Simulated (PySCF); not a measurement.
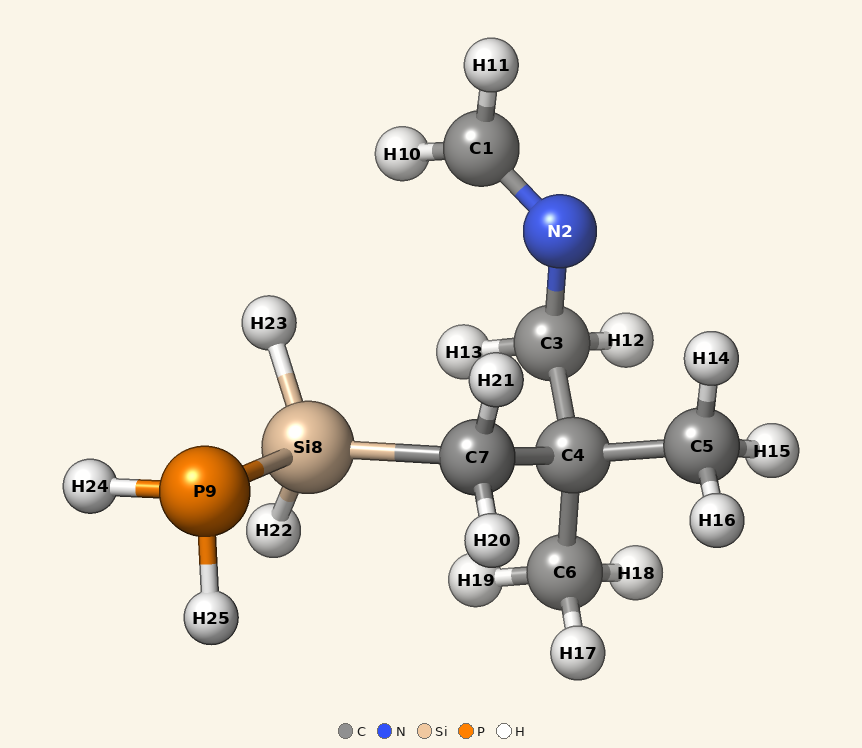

The computed structure is the end point of a GFN2-xTB optimisation. No frequency run is at hand to confirm it as a minimum. Electric field gradients from the ground-state density, PBE0/pcSseg-1 (PySCF 2.14.0), non-relativistic apart from any core potentials.

Give the largest field-gradient component, the quadrupole coupling constant and the asymmetry for 14N at N2 (Q = 20.44 mb).

```csv
atom,V_zz (a.u.),e²qQ/h (MHz),η
N2,−1.149,−5.52,0.46
```

The geometry is semi-empirical. Around P, Si such bond lengths and angles can be off by a tenth of an ångström or more and by several degrees, and values that hang on the shape move with them.

Run time: the PBE0/pcSseg-1 NMR shielding run behind this (25 atoms in its input) took 76 s (wall time) on one thread of Arm Neoverse V1, with a peak memory of 1.1 GiB. The host was shared with other jobs.
